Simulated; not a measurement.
## Energy of Ta₃Au₂AsO₁₃ along an even scaling of the cell

System: Ta₃Au₂AsO₁₃ (P1, 19 atoms in the cell).
Method: Kohn-Sham DFT of a periodic cell, PBE, built-in PAW, no spin polarisation.

The 6 runs differ only in the geometry, by an even scaling of the cell at fixed fractional positions. The structure was built on a prototype by a generator; it need not be a known phase.

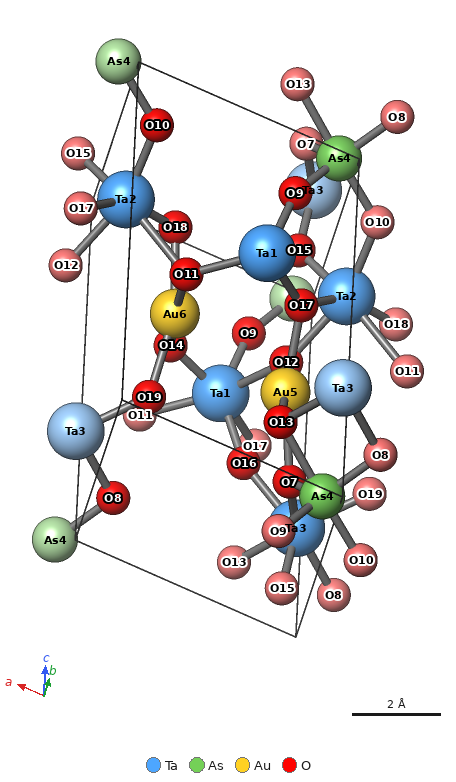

Figure 1. The structure of run 4 (ball-and-stick view of the cell of the calculation, seen at an oblique angle; neighbours outside the cell are drawn fainter; atoms are numbered from 1 in the order of the input). An atom can appear more than once, as a periodic image.

## Input of run 4
```yaml
crystal:
  lattice:
    - [5.9257060368, 0.0, 0.0]
    - [2.2144290339, 5.9532975653, 0.0]
    - [1.8633492314, 1.750164574, 7.6113158964]
  atoms:
    - { symbol: Ta, position: [0.39605, 0.05, 0.58683] }
    - { symbol: Ta, position: [0.95891, 0.61806, 0.76348] }
    - { symbol: Ta, position: [0.06984, 0.27356, 0.18903] }
    - { symbol: As, position: [0.07072, 0.88917, 0.02743] }
    - { symbol: Au, position: [0.21939, 0.67567, 0.38144] }
    - { symbol: Au, position: [0.68925, 0.45927, 0.56874] }
    - { symbol: O, position: [0.16689, 0.59518, 0.16534] }
    - { symbol: O, position: [0.86104, 0.11514, 0.11677] }
    - { symbol: O, position: [0.2695, 0.96377, 0.83676] }
    - { symbol: O, position: [0.87527, 0.82792, 0.92] }
    - { symbol: O, position: [0.70329, 0.78261, 0.54686] }
    - { symbol: O, position: [0.17528, 0.40817, 0.5935] }
    - { symbol: O, position: [0.27798, 0.9264, 0.17203] }
    - { symbol: O, position: [0.64612, 0.14878, 0.61595] }
    - { symbol: O, position: [0.14281, 0.39538, 0.93941] }
    - { symbol: O, position: [0.30048, 0.17203, 0.35732] }
    - { symbol: O, position: [0.19051, 0.80386, 0.59347] }
    - { symbol: O, position: [0.70787, 0.4714, 0.81379] }
    - { symbol: O, position: [0.77878, 0.42364, 0.31185] }
hamiltonian:
  xc: pbe
  pseudopotentials: { kind: paw }
kpoints:
  mp_grid: { grid: [5, 5, 4] }
scf:
  occupations: { method: fermi_dirac, width: 0.05 }
output:
  forces: true
  stress: true
  eigenvalues: true
```

Command:
```bash
dft run input.yaml --threads 8 --pin off --max-ram 20480MiB --backend cpu --events-out ev --progress --plain --runs-dir out
```

Run 3 differs from it as follows:
```diff
-    - [5.9257060368, 0.0, 0.0]
-    - [2.2144290339, 5.9532975653, 0.0]
-    - [1.8633492314, 1.750164574, 7.6113158964]
+    - [5.8472106216, 0.0, 0.0]
+    - [2.1850953941, 5.8744366564, 0.0]
+    - [1.8386662028, 1.7269808565, 7.5104918937]
```

## Results, with one run withheld

| run | volume per atom (Å³) | free energy per atom, from the lowest run given (meV) | pressure (GPa) | gap on the mesh (eV) |
| --- | --- | --- | --- | --- |
| 1 | 13.024 | 28.79 | 12.98 | 1.82 |
| 2 | 13.301 | 10.57 | 8.16 | 1.75 |
| 3 | 13.578 | ? | ? | ? |
| 4 | 14.132 | 0.00 | −3.44 | 1.53 |
| 5 | 14.409 | 8.66 | −6.52 | 1.46 |
| 6 | 14.686 | 22.34 | −9.27 | 1.39 |

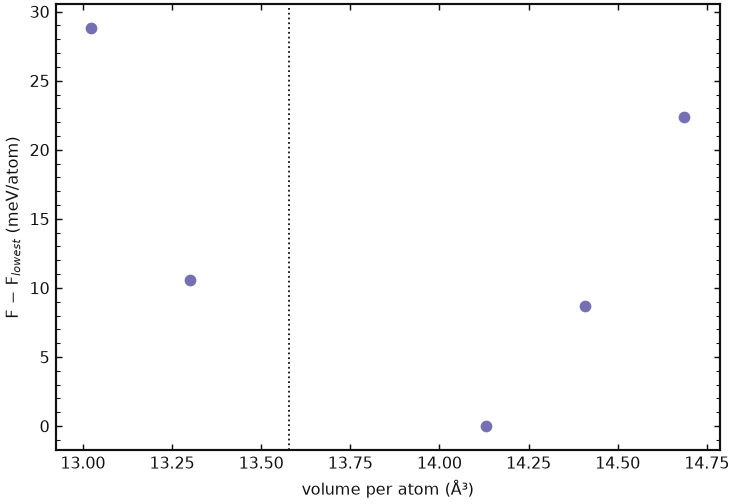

Figure 2. Free energy per atom of the runs given; the dotted line marks run 3.

What should run 3 give?

A cubic polynomial in V^(−2/3) (the Birch–Murnaghan form), fitted to the 5 runs given, misses them by under 0.01 meV per atom. With x = V^(−2/3) − 0.17310 Å⁻², it reads F = −2.9881 − 295.25 x + 5.8845e+05 x² + 1.0863e+06 x³ (meV per atom). At run 3 it gives 0.25 meV per atom, and the run itself gives 0.27. The slope of the fit gives a pressure −dF/dV of 3.85 GPa there, and the run prints 3.86 GPa. The fit has its minimum at 13.855 Å³ per atom, where V d²F/dV² gives 182 GPa. Cell shape and fractional positions are held, so this is the stiffness under even scaling; the relaxed bulk modulus wasn't computed. The gap on the mesh goes, without turning, from 1.82 eV in run 1 to 1.39 eV in run 6; run 3 has 1.67 eV. These are gaps of this functional on this mesh, which can miss the band edges; they aren't the measured gap.

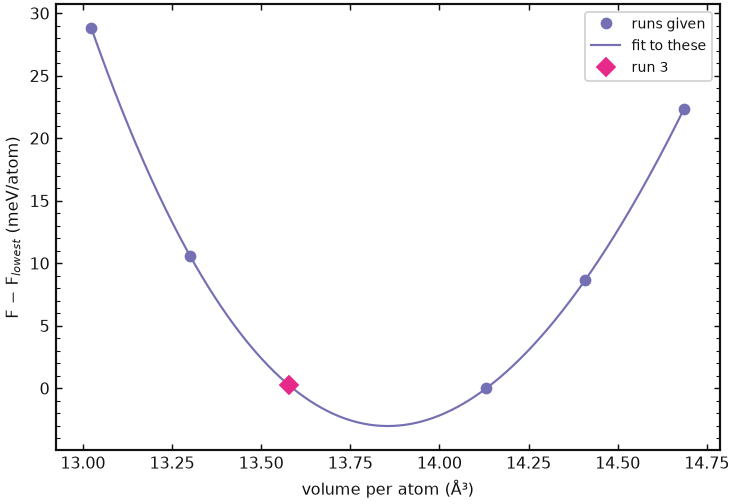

Figure 3. The fit and the withheld run.

## Output, shortened to warnings, some set-up lines, iterations and results (run 3)
```
Basis set: ecut = 420 eV, 5045 PW (Γ), exchange–correlation on 80×90×108 points (8 copies of the dense FFT grid, shifted against one another)
Symmetry: 1 space group operations
k-points: 51 of 100 (time reversal used)
Initial density: superposition of atomic densities (neutral atoms: chi_scale 0, normalization atom), corrected by the library's trained network
[...]
SCF iter   1: F=—  HF=-68326.971594 eV  |F-HF|=—  |Δ(HF+E_count)|=         —  Δρ=7.16e-3  dr2=8.93e-2  ethr=1.77e-3  ⟨swp⟩=6.0  Hψ=18425  notcnv=0  defer=352
SCF iter   2: F=—  HF=-68326.963779 eV  |F-HF|=—  |Δ(HF+E_count)|=   7.81e-3  Δρ=3.59e-3  dr2=1.67e-2  ethr=5.25e-5  ⟨swp⟩=2.0  Hψ=9233  notcnv=0  defer=433
SCF iter   3: F=—  HF=-68326.963569 eV  |F-HF|=—  |Δ(HF+E_count)|=   2.10e-4  Δρ=1.65e-3  dr2=6.30e-3  ethr=9.81e-6  ⟨swp⟩=2.0  Hψ=7068  notcnv=0  defer=178
SCF iter   4: F=—  HF=-68326.963111 eV  |F-HF|=—  |Δ(HF+E_count)|=   4.59e-4  Δρ=5.26e-4  dr2=9.44e-4  ethr=3.71e-6  ⟨swp⟩=2.0  Hψ=7209  notcnv=0  defer=178
SCF iter   5: F=—  HF=-68326.963075 eV  |F-HF|=—  |Δ(HF+E_count)|=   3.58e-5  Δρ=2.57e-4  dr2=1.77e-4  ethr=5.55e-7  ⟨swp⟩=2.0  Hψ=7200  notcnv=0  defer=178
SCF iter   6: F=—  HF=-68326.963112 eV  |F-HF|=—  |Δ(HF+E_count)|=   3.73e-5  Δρ=1.38e-4  dr2=6.01e-5  ethr=1.04e-7  ⟨swp⟩=2.0  Hψ=7759  notcnv=0  defer=178
SCF iter   7: F=—  HF=-68326.963038 eV  |F-HF|=—  |Δ(HF+E_count)|=   7.39e-5  Δρ=5.13e-5  dr2=6.94e-6  ethr=3.54e-8  ⟨swp⟩=2.0  Hψ=7232  notcnv=0  defer=178
SCF iter   8: F=—  HF=-68326.963041 eV  |F-HF|=—  |Δ(HF+E_count)|=   2.83e-6  Δρ=3.18e-5  dr2=2.66e-6  ethr=4.08e-9  ⟨swp⟩=2.0  Hψ=7602  notcnv=0  defer=178
SCF iter   9: F=—  HF=-68326.963042 eV  |F-HF|=—  |Δ(HF+E_count)|=   6.72e-7  Δρ=7.92e-6  dr2=1.93e-7  ethr=1.57e-9  ⟨swp⟩=2.0  Hψ=7180  notcnv=0  defer=178
SCF iter  10: F=-68326.963042 eV  HF=-68326.963042 eV  |F-HF|=3.01e-8  |Δ(HF+E_count)|=   1.55e-7  Δρ=5.55e-6  dr2=8.26e-8  ethr=5.88e-11  ⟨swp⟩=12.0  Hψ=19875  notcnv=0
SCF 1 converged in 10 iterations: F = -68326.963042 eV  dr2 = 8.26e-8
SCF converged after 10 iterations
Free energy (F): -68326.963042 eV
Harris-Foulkes:  -68326.963042 eV  (|F-HF|=3.01e-8)
Internal energy: -68326.963042 eV  (E = F + TS)
E sigma→0 (E₀):  -68326.963042 eV
Entropy (-TS):   -0.000000 eV (-0.000 meV/atom)
Fermi energy:    8.504666 eV
--- Per-component energies (eV) ---
  E_band       = -1951.869886
  E_kinetic    = 4667.101446
  E_local      = -16972.571190  (includes V_loc(G=0)·N_el)
  E_nonlocal   = 152.909182
  E_hartree    = 6976.529933
  E_xc         = -2139.169737
  E_vxc        = -2451.868338  (∫ρ·V_xc dr)
  E_paw        = -48497.480649  (= ΣΔE_a)
  E_vpaw       = -1300.538171  (= ΣTr[D̂ρ^β])
  E_aug_tail   = 0.035688  (compensation charges beyond the density's cutoff)
  E_ewald      = -12514.317717
  E_smearing   = -0.000000  (= −TS)
  E_closure    = 0.000000  (closes the sum)
  Σ components = -68326.963042   (vs F -68326.963042, Δ=0.00e0)
--- Forces (eV/Å), atoms counted from 1 ---
  atom   1  Ta    -0.16600641    -0.07711427     0.00274439
  atom   2  Ta    -0.05790470     0.17177575    -0.15956968
  atom   3  Ta     0.09237036    -0.08866891    -0.04122094
  atom   4  As     0.00890433    -0.05274480     0.01461055
  atom   5  Au     0.03273547    -0.05390788     0.00277675
  atom   6  Au    -0.04674352    -0.01943785    -0.04694949
  atom   7  O      0.00688523    -0.15002811    -0.02464010
  atom   8  O     -0.28017123     0.15631816     0.07579503
  atom   9  O      0.06815428     0.00536897     0.08661371
  atom  10  O     -0.16616042     0.18250403     0.09624596
  atom  11  O      0.11749043    -0.01952150    -0.13836403
  atom  12  O      0.01096115    -0.13725028    -0.00892724
  atom  13  O      0.20677412    -0.03535548    -0.08968737
  atom  14  O      0.32079023    -0.00140190     0.08592094
  atom  15  O      0.22975343    -0.15085592    -0.09579305
  atom  16  O      0.10222550     0.01170138    -0.13521495
  atom  17  O      0.10218439     0.12137687     0.01775717
  atom  18  O     -0.28728390    -0.10588838     0.26724510
  atom  19  O     -0.29489590     0.24311256     0.09055541
  max |Σ_I F_I| component: 1.02e-4 eV/Å
--- Stress (GPa, compression-positive) ---
        3.367514       0.468257       0.322115
        0.468256       3.804516       0.269538
        0.322115       0.269537       4.400190
  P = ⅓ Tr σ = 3.8574 GPa (38.574 kbar)
```

Notes: Spin–orbit coupling is left out, which matters for Au and Ta.

Run times: 6 timed runs behind this (PBE single point; inputs of 19 atoms) needed 22 to 28 s of wall time each (median 24 s), on 8 threads of Arm Neoverse V2. The hosts were shared, so the times are rough. The program was a development build.
